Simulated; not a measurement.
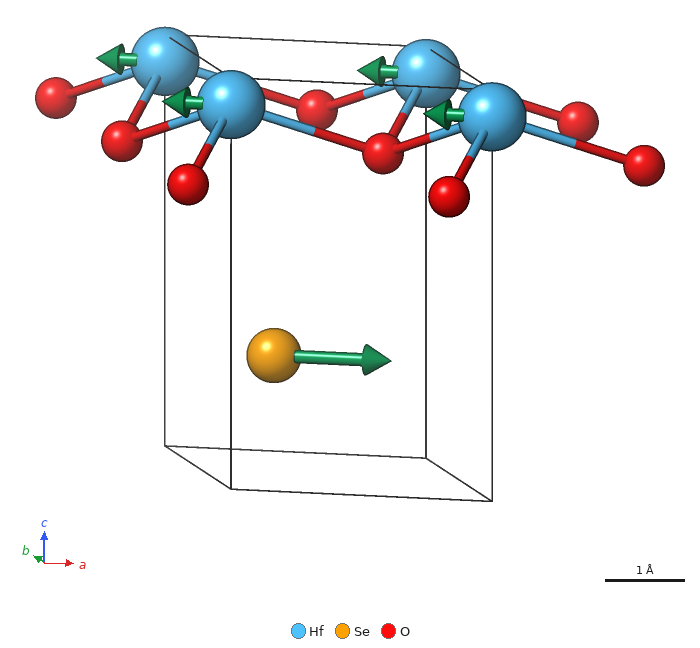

Phonons of a crystal of HfSeO (a generated structure), at the zone centre. The optical levels lie at 133 (×2), 247, 382 (×2), 393 cm⁻¹. One mode is drawn. Displacements are drawn as green arrows; their common scale and sign are arbitrary. The picture is a ball-and-stick view of the cell of the calculation, seen slightly off an axis. Only the shorter bonds are drawn.

All numbers below come from DFT PBEsol, scalar-relativistic, plane waves, PAW. Set-up: plane-wave cutoff 420 eV; k-point mesh 9 × 9 × 6; occupations fixed; no spin polarisation.

Frequencies are those without the non-analytic (LO–TO) term.

Q: To which level does it belong?

A: The level at 133 cm⁻¹. This is the E mode (doubly degenerate; one member of the set is drawn), the lowest optical level, infrared- and Raman-active by symmetry. The O atoms hardly move; the Se sublattice moves against the Hf sublattice, along a; the kinetic energy is shared as Se 69 %, Hf 31 %. Its infrared intensity is 11 (D/Å)²/amu for the set.

Run time: the PBEsol phonon run behind this took 8.8 min of wall time on one thread (processor not recorded). The program was a development build.
